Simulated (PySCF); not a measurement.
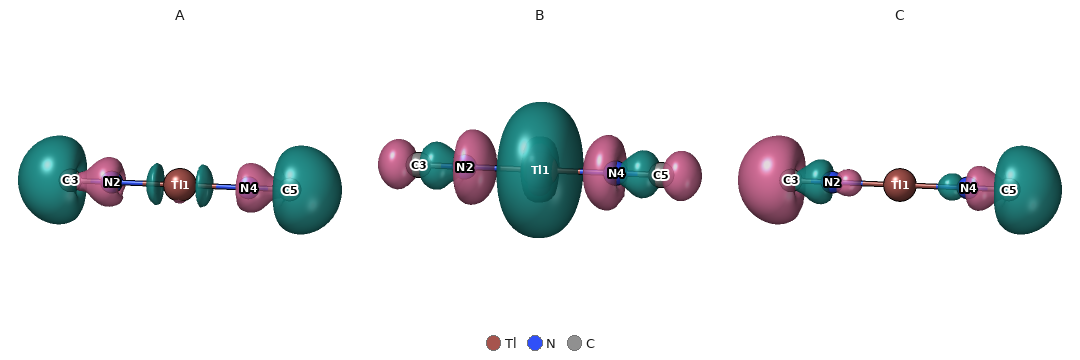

C2N2Tl (charge +1). Three frontier orbitals at ±0.1 Å⁻³ᐟ² (teal and pink are the two phases), in no order.

Core potentials replace the inner electrons of Tl.

Computed with RKS PBE0, Tl def2-SVP with ECP60, N def2-SVP, C def2-SVP; non-relativistic Hamiltonian with scalar-relativistic core potentials where named; density fitting (PySCF).

```xyz
5

Tl    0.0000    0.0000    0.6674
N     1.9779    0.0000    0.6675
C     3.1723    0.0000    0.6681
N    -1.9779    0.0000    0.6675
C    -3.1723    0.0000    0.6681
```

Question: Order the three orbitals by energy and name them.

Answer: A is the HOMO−1 (−14.56 eV). By Hirshfeld shares it lies mainly on C3 (about 40 %), C5 (about 40 %) and Tl1 (about 10 %); it is of σ type; it is gerade (even under inversion). C is the HOMO (−14.08 eV). By Hirshfeld shares it lies mainly on C3 (about 45 %) and C5 (about 45 %); it is of σ type; it is ungerade (odd under inversion). B is the LUMO (−9.54 eV). By Hirshfeld shares it lies mainly on Tl1 (about 50 %), N2 (about 20 %), N4 (about 20 %), C3 (about 5 %) and C5 (about 5 %); it is of σ type; it is gerade (even under inversion).

Question: What is the HOMO–LUMO gap?

Answer: 4.54 eV between the orbital energies.

Run time: the PySCF run behind this (5 atoms in its input) took 13 s of wall time on 2 threads of Intel Xeon Platinum 8259CL (Skylake/Cascade Lake). The host was shared, so the time is rough.
